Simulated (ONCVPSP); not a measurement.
## Pseudopotential generation, with input and output: Cr

- system: chromium (Cr, Z = 24), core [Ne], reference valence 3s2 3p6 3d5 4s1, valence charge 14.
- method: ONCV potential, PBE, non-relativistic, made with ONCVPSP 4.0.1

**Summary**

- outcome: generated
- cutoffs needed: 30 Ha and 37 Ha (the cutoffs at which the residual kinetic energy of the hardest occupied pseudo-wave falls to 1 and 0.1 mHa per electron)
- ghost test: no bound ghost flagged; no localised positive-energy state flagged
- configuration tests: 2 of 4 tests not solved
- rms error of d²Exc/dni dnj: 1.47 mHa without and 0.72 mHa with the model core
- largest excitation error among the tests solved: +27 meV (all-electron minus pseudo) for 3s2 3p6 3d4 4s1 4p1
- range over which the phases arctan(r R′/R) at the test radius agree within 0.05 rad (a looser test near the poles than one of phase shifts): s: over the whole range computed; p: over the whole range computed; d: over the whole range computed; f: not judged, local potential alone
- hardware: 1 CPU thread, shared host
- wall time: 7.2 s

**Notes**

Warnings of the program, in the generation or the tests: psatom: WARNING lschvkbb convergence error n,l,iter= 2 1 48; psatom: WARNING lschvkbb convergence error n,l,iter= 3 2 3.

**Input**
```
# ATOM AND REFERENCE CONFIGURATION
# atsym  z   nc   nv     iexc    psfile
  Cr 24.00    3    4        4      upf
#
#   n    l    f
    1    0    2.00
    2    0    2.00
    2    1    6.00
    3    0    2.00
    3    1    6.00
    3    2    5.00
    4    0    1.00
#
# PSEUDOPOTENTIAL AND OPTIMIZATION
# lmax
    2
#
#   l,   rc,      ep,       ncon, nbas, qcut
    0    1.60    0.00    3    7   11.00
    1    1.45    0.00    5    8   11.40
    2    1.75    0.00    3    8    7.90
#
# LOCAL POTENTIAL
# lloc, lpopt,  rc(5),   dvloc0
    4    3    1.30    0.00
#
# VANDERBILT-KLEINMAN-BYLANDER PROJECTORs
# l, nproj, debl
    0    3    2.20
    1    2    1.90
    2    2    1.10
#
# MODEL CORE CHARGE
# icmod, fcfact, rcfact
    3    1.75    1.10
#
# LOG DERIVATIVE ANALYSIS
# epsh1, epsh2, depsh
   -4.00    5.00    0.02
#
# OUTPUT GRID
# rlmax, drl
    6.00    0.01
#
# TEST CONFIGURATIONS
# ncnf
    4
# nvcnf
#   n    l    f
    4
    3    0    2.00
    3    1    6.00
    3    2    5.00
    4    0    0.00
#
    4
    3    0    2.00
    3    1    6.00
    3    2    4.00
    4    0    0.00
#
    4
    3    0    2.00
    3    1    6.00
    3    2    3.00
    4    0    0.00
#
    5
    3    0    2.00
    3    1    6.00
    3    2    4.00
    4    0    1.00
    4    1    1.00
#
```

The log's header says scalar-relativistic, as this program prints it for non-relativistic runs too.

Command:
```bash
oncvpspnr.x < Cr.dat > Cr.out
```

**The program's output (extracts)**
```
ONCVPSP  (Optimized Norm-Conservinng Vanderbilt PSeudopotential)
scalar-relativistic version 4.0.1

#   n    l    f        energy (Ha)
    1    0    2.00    -2.1439640E+02
    2    0    2.00    -2.4173356E+01
    2    1    6.00    -2.0541235E+01
    3    0    2.00    -2.6647706E+00
    3    1    6.00    -1.6574896E+00
    3    2    5.00    -1.1005728E-01
    4    0    1.00    -1.4379775E-01

Reference configufation results
  iterations    35
  all-electron total energy (Ha)   -1.04403008D+03

Begin loop to  construct optimized pseudo wave functions
and semi-local pseudopoentials for all angular momenta

   Wellstate for l =  0  n =  5
     eigenvalue =   2.0562
     asymptotic potential =   2.5562
     half-point radius =  2.8956

Calculating optimized projector #   1

 for l=   0

    Fraction of norm inside rc  0.960453
    Optimizing pswf for qcut=  11.01 a_B^-1,  ecut=  60.62 Ha
    Residual kinetic energy error=  9.54D-10 Ha

    Energy error per electron        Cutoff
         Ha          eV             Ha
         0.01000     0.27211       21.79
         0.00100     0.02721       30.04
         0.00010     0.00272       36.55
         0.00001     0.00027       41.94

Calculating optimized projector #   2

 for l=   0

    Fraction of norm inside rc  0.043615
    Optimizing pswf for qcut=  11.01 a_B^-1,  ecut=  60.62 Ha
    Residual kinetic energy error=  5.36D-11 Ha

    Energy error per electron        Cutoff
         Ha          eV             Ha
         0.01000     0.27211        6.12
         0.00100     0.02721       23.49
         0.00010     0.00272       32.09
         0.00001     0.00027       39.00

Calculating optimized projector #   3

 for l=   0

    Fraction of norm inside rc  0.144182
    Optimizing pswf for qcut=  11.01 a_B^-1,  ecut=  60.62 Ha
    Residual kinetic energy error=  7.71D-10 Ha

    Energy error per electron        Cutoff
         Ha          eV             Ha
         0.01000     0.27211       20.83
         0.00100     0.02721       30.41
         0.00010     0.00272       37.93
         0.00001     0.00027       44.43

   Wellstate for l =  1  n =  4
     eigenvalue =   0.2425
     asymptotic potential =   0.7425
     half-point radius =  3.6984

Calculating optimized projector #   1

 for l=   1

    Fraction of norm inside rc  0.883733
    Optimizing pswf for qcut=  11.41 a_B^-1,  ecut=  65.10 Ha
    Residual kinetic energy error=  9.37D-08 Ha

    Energy error per electron        Cutoff
         Ha          eV             Ha
         0.01000     0.27211       19.37
         0.00100     0.02721       24.81
         0.00010     0.00272       37.37
         0.00001     0.00027       50.77

Calculating optimized projector #   2

 for l=   1

    Fraction of norm inside rc  0.058699
    Optimizing pswf for qcut=  11.41 a_B^-1,  ecut=  65.10 Ha
    Residual kinetic energy error=  2.45D-08 Ha

    Energy error per electron        Cutoff
         Ha          eV             Ha
         0.01000     0.27211       15.36
         0.00100     0.02721       21.26
         0.00010     0.00272       26.55
         0.00001     0.00027       44.40

   Wellstate for l =  2  n =  4
     eigenvalue =   0.9899
     asymptotic potential =   1.4899
     half-point radius =  3.0696

Calculating optimized projector #   1

 for l=   2

    Fraction of norm inside rc  0.711712
    Optimizing pswf for qcut=   7.90 a_B^-1,  ecut=  31.17 Ha
    Residual kinetic energy error=  2.73D-05 Ha

    Energy error per electron        Cutoff
         Ha          eV             Ha
         0.01000     0.27211       21.69
         0.00100     0.02721       25.72
         0.00010     0.00272       29.37
         0.00001     0.00027       80.09

Calculating optimized projector #   2

 for l=   2

    Fraction of norm inside rc  0.186648
    Optimizing pswf for qcut=   7.90 a_B^-1,  ecut=  31.17 Ha
    Residual kinetic energy error=  9.78D-05 Ha

    Energy error per electron        Cutoff
         Ha          eV             Ha
         0.01000     0.27211       22.89
         0.00100     0.02721       27.38
         0.00010     0.00272       31.33
         0.00001     0.00027       77.32

Construct Vanderbilt / Kleinmman-Bylander projectors

B matrix Hermiticity error, ll=   0
   1   2    1.8140E-09
   1   3   -1.4281E-08
   2   3   -3.1870E-09

  Orthonormal projector coefficients  9.4793E+00  7.0861E-01 -1.1792E-01

B matrix Hermiticity error, ll=   1
   1   2    1.4967E-09

  Orthonormal projector coefficients -1.7790E+00 -5.2945E-02

B matrix Hermiticity error, ll=   2
   1   2    5.5982E-09

  Orthonormal projector coefficients -5.0185E+00 -1.5333E+00

Model core correction analysis
  based on d2Exc/dn_idn_j

d2excae - all-electron derivatives

   -4.124406D-02   -3.794559D-02   -2.378357D-02   -1.765712D-03
   -3.794591D-02   -3.606393D-02   -2.371091D-02   -2.166078D-03
   -2.378408D-02   -2.371121D-02   -2.143460D-02   -9.695319D-03
   -1.765365D-03   -2.165332D-03   -9.691151D-03   -3.325358D-02

d2excps - pseudofunction derivatives with no core correction

   -4.552867D-02   -4.006219D-02   -2.331398D-02   -2.163212D-03
   -4.006330D-02   -3.797304D-02   -2.416864D-02   -2.361089D-03
   -2.331426D-02   -2.416882D-02   -2.292258D-02   -9.495101D-03
   -2.162889D-03   -2.360366D-03   -9.490934D-03   -3.325855D-02

rms 2nd derivative error    1.468684E-03

rmatch, rhocmatch    0.4795   23.4724

Teter function model core charge with specified parameters

d2excps - pseudofunction derivatives with core correction

   -4.207615D-02   -3.912843D-02   -2.330969D-02   -1.948178D-03
   -3.912861D-02   -3.741812D-02   -2.409311D-02   -2.304389D-03
   -2.330997D-02   -2.409330D-02   -2.288446D-02   -9.495988D-03
   -1.947854D-03   -2.303668D-03   -9.491821D-03   -3.324512D-02

rms 2nd derivative error    7.224953E-04

Pseudoatom total energy  -84.943820

Diagnostic tests using Vanderbilt-Kleinman-Bylander pseudopotentials
  1 or more projectors used as specified by nproj input data

   l    rcore       rmatch      e in        delta e   norm test  slope test

   0   1.6053159   1.6540567  -2.6647706  -0.0000009   0.9999991   0.9999989
   0   1.6053159   1.6540567  -0.1437977   0.0000001   1.0000014   0.9999998
   0   1.6053159   1.6540567   2.0562022   0.0000015   1.0000004   1.0000004

   1   1.4500896   1.4941174  -1.6574896   0.0000000   1.0000000   1.0000000
   1   1.4500896   1.4941174   0.2425104  -0.0000000   1.0000000   1.0000000

   2   1.7560230   1.8093397  -0.1100573  -0.0000559   0.9999285   0.9997345
   2   1.7560230   1.8093397   0.9899427  -0.0000447   1.0000848   1.0000848

 Testing for bound ghosts
   n   l    E NL Schr. Eq   E Basis Diag.   E Cutoff

   1   0       -2.664771       -2.664770    102.59
   2   0       -0.143798       -0.054991    102.59

   2   1       -1.657490       -1.657453    144.35

   3   2       -0.110113       -0.105493    111.69

 Testing for highly-localized positive-energy ghosts
       l    <radius>/rc     E Basis Diag.   E Cutoff

Test configuration 0

   n   l     f        eae           eps        diff
   1   0  2.0000 -214.39639632
   2   0  2.0000  -24.17335588
   2   1  6.0000  -20.54123515
   3   0  2.0000   -2.66477058   -2.66477148   -9.06D-07
   3   1  6.0000   -1.65748961   -1.65748961    0.00D+00
   3   2  5.0000   -0.11005728   -0.11011315   -5.59D-05
   4   0  1.0000   -0.14379775   -0.14379760    1.43D-07

    Total energies and differences
      AE_ref= -1.04403008D+03  AE_tst= -1.04403008D+03  dif=  0.00D+00
      PS_ref= -8.49438204D+01  PS_tst= -8.49438204D+01  dif= -3.85D-12
      PSP excitation error=  3.85D-12

Test configuration 1

psatom: WARNING lschvkbb convergence error n,l,iter=   2   1  48
ea(ii),et,emin,emax -1.882568E+00 -1.888182E+00 -1.888182E+00 -1.888182E+00
run_config: WARNING for fully non-local PS atom, stg. 1
 WARNING no output for configuration 2

Test configuration 2

   n   l     f        eae           eps        diff
   1   0  2.0000 -215.18243194
   2   0  2.0000  -24.96574695
   2   1  6.0000  -21.33286502
   3   0  2.0000   -3.44390464   -3.44280382    1.10D-03
   3   1  6.0000   -2.43165644   -2.43079929    8.57D-04
   3   2  4.0000   -0.84524280   -0.84330249    1.94D-03

    Total energies and differences
      AE_ref= -1.04403008D+03  AE_tst= -1.04318732D+03  dif=  8.43D-01
      PS_ref= -8.49438204D+01  PS_tst= -8.41013416D+01  dif=  8.42D-01
      PSP excitation error=  2.81D-04

Test configuration 3

psatom: WARNING lschvkbb convergence error n,l,iter=   3   2   3
ea(ii),et,emin,emax -1.101131E-01 -1.211245E-01 -1.211245E-01 -1.211245E-01
run_config: WARNING for fully non-local PS atom, stg. 1
 WARNING no output for configuration 4

Test configuration 4

   n   l     f        eae           eps        diff
   1   0  2.0000 -214.59942425
   2   0  2.0000  -24.39525449
   2   1  6.0000  -20.76119822
   3   0  2.0000   -2.86977888   -2.86719494    2.58D-03
   3   1  6.0000   -1.85742995   -1.85563787    1.79D-03
   3   2  4.0000   -0.28010758   -0.27718650    2.92D-03
   4   0  1.0000   -0.21042211   -0.21082278   -4.01D-04
   4   1  1.0000   -0.07774096   -0.07785278   -1.12D-04

    Total energies and differences
      AE_ref= -1.04403008D+03  AE_tst= -1.04389642D+03  dif=  1.34D-01
      PS_ref= -8.49438204D+01  PS_tst= -8.48111694D+01  dif=  1.33D-01
      PSP excitation error=  1.00D-03
```

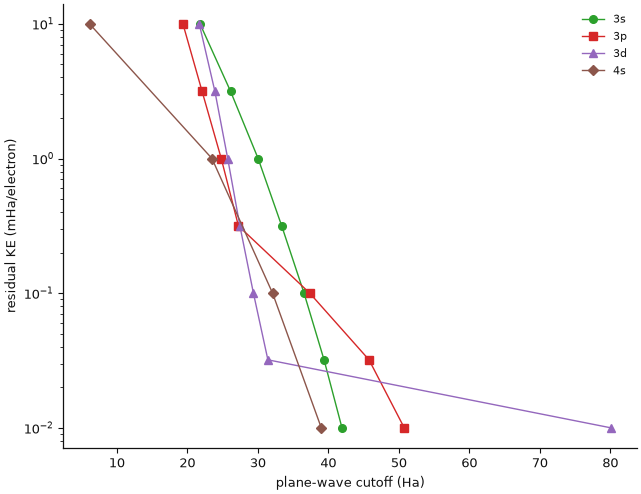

Fig. 1: Residual kinetic energy of the pseudo-waves (the first of each channel, and further valence shells) beyond the plane-wave cutoff, as the generator prints it.

- Cutoffs for the occupied states: 30 Ha for 1 mHa and 37 Ha for 0.1 mHa per electron. The first is set by 3s.
- Hardest wave at 1 mHa per electron: 3s, with rc = 1.60 bohr and qcut = 11 1/bohr. The optimisation minimises, but can't always remove, the kinetic energy above qcut²/2 = 60.5 Ha, and a larger rc would as a rule soften the wave at some cost in transferability.
- Cutoffs for 1 mHa per electron: 3s: 30 Ha; 3d: 26 Ha; 3p: 25 Ha; 4s: 23 Ha.

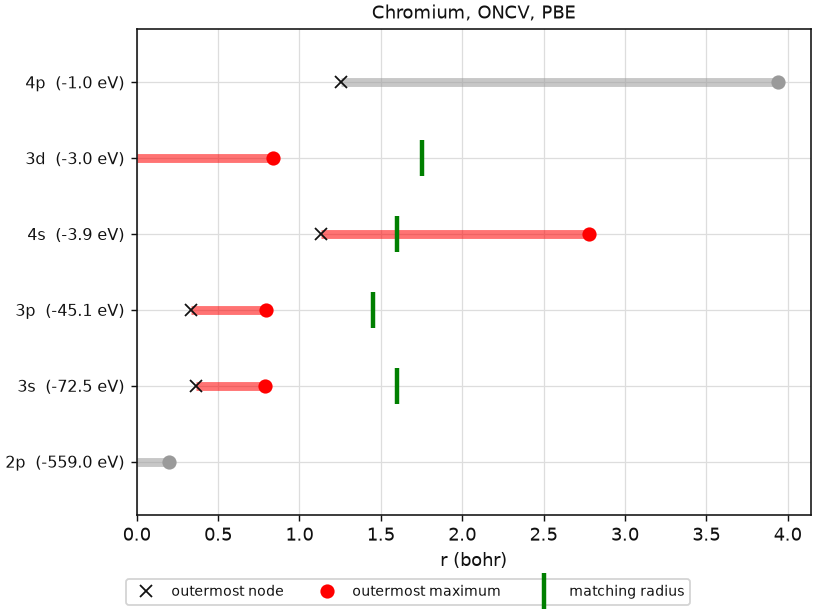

Fig. 2: Outer shells of the all-electron reference atom: each bar runs from the outermost node (or the nucleus) to the outermost maximum of u(r); the tick is the radius chosen for the pseudo-wave. Shells without a tick have no pseudo-wave of their own. Levels, nodes and maxima are from ld1.x, non-relativistic.

- Radii against the shells: 3s: 1.60 bohr, outside the maximum; 3p: 1.45 bohr, outside the maximum; 4s: 1.60 bohr, between node and maximum; 3d: 1.75 bohr, outside the maximum.

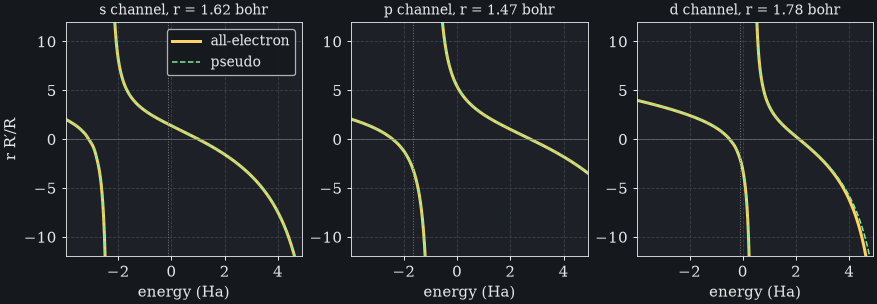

Fig. 3: Logarithmic derivatives r R′/R at the test radius against energy, all-electron atom (solid) and pseudo-atom (dashed). Here R(r) is the radial function. The dotted line marks the reference energy of the channel. Not drawn: f: not judged.

- Ghost states: the plot shows none: pseudo and all-electron curves have the same branches in all channels drawn. The separate test gives: no bound ghost flagged; no localised positive-energy state flagged.
- Zeros of the logarithmic derivative: s: all-electron -3.1 and 1.0 Ha, pseudo -3.1 and 1.0 Ha; p: all-electron -2.4 and 2.8 Ha, pseudo -2.4 and 2.8 Ha; d: all-electron -0.5 and 2.1 Ha, pseudo -0.5 and 2.1 Ha.

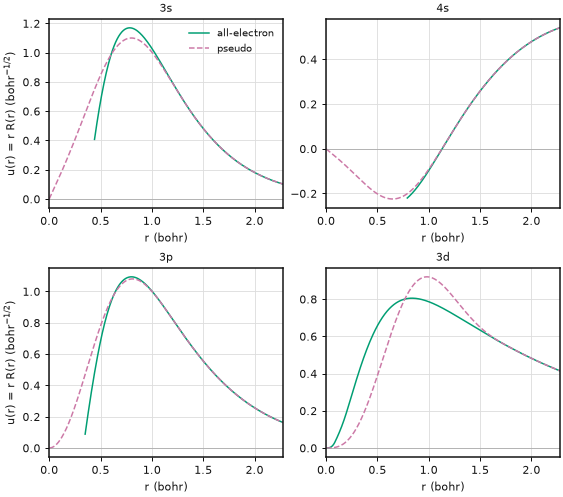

Fig. 4: All-electron valence functions (solid) with their pseudo partners (dashed). The innermost oscillations of some all-electron curves aren't drawn. Reference configuration 3s2 3p6 3d5 4s1.

- Matching radii: 3s at 1.60 bohr; 4s at 1.60 bohr; 3p at 1.45 bohr; 3d at 1.75 bohr. The curves merge smoothly, so the plot gives these only roughly.
- Nodes of the pseudo-waves: 3s has no node; 4s has a node at about 1.1 bohr; 3p has no node; 3d has no node. A node in 4s is expected, since a lower shell of the same l is also in the valence and the two must stay orthogonal.
